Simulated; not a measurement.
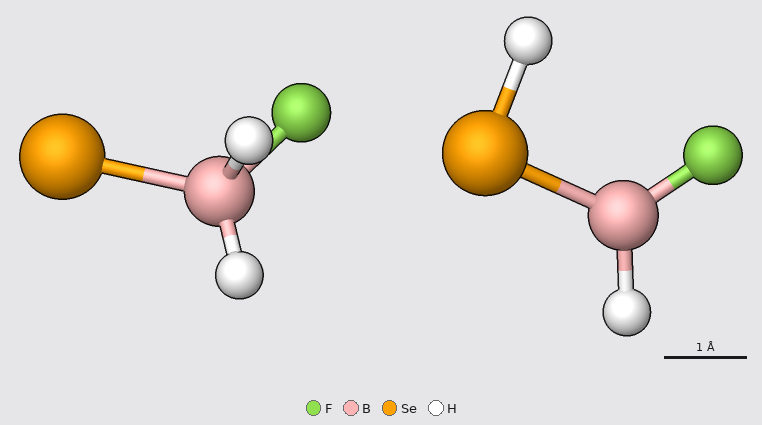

Two geometries of BH$_{2}$SeF, drawn at one scale. One is the start of a relaxation, the other its converged end. Style: ball-and-stick. Shown at a tilt.

Computed with RKS PBE-D4/def2-SVP. (no spin polarisation; force threshold 0.02 eV/Å; at most 50 steps)

### Which geometry has the lower energy?

The right one is the relaxed one. The run was meant to prepare an end point of a later path (hydrogen shift) calculation, from a guessed geometry; whether the relaxed structure still is that end point isn't judged here. The atom that moves furthest after the best rigid fit is an H atom (1.77 Å). Largest moves by element: H 1.77 Å, Se 0.90 Å, F 0.70 Å, B 0.41 Å. Some distances before and after: B–H 1.170 → 2.543 Å, H–Se 2.581 → 1.487 Å, B–F 1.462 → 1.333 Å, B–H 1.139 → 1.216 Å. New bonds form: H–Se (2.58 → 1.49 Å). Bonds break: B–H (1.17 → 2.54 Å). Among the angles between lasting bonds that change: F–B–H 123.8° → 119.8°, F–B–Se 119.4° → 121.8°. Over 19 geometry steps the energy falls by 3.957 eV. The largest force component goes from 4.4 to 0.017 eV/Å.

Time and hardware: the PBE-D4/def2-SVP relaxation behind this (5 atoms in its input) took 17 s of wall time on one thread of Intel Xeon 6975P-C (Granite Rapids). The command was `dft run input.yaml --threads 1 --pin off --max-ram 2048MiB --backend cpu --events-out ev --progress --plain --runs-dir out`. The host was shared, so the time is rough. The program was a development build.
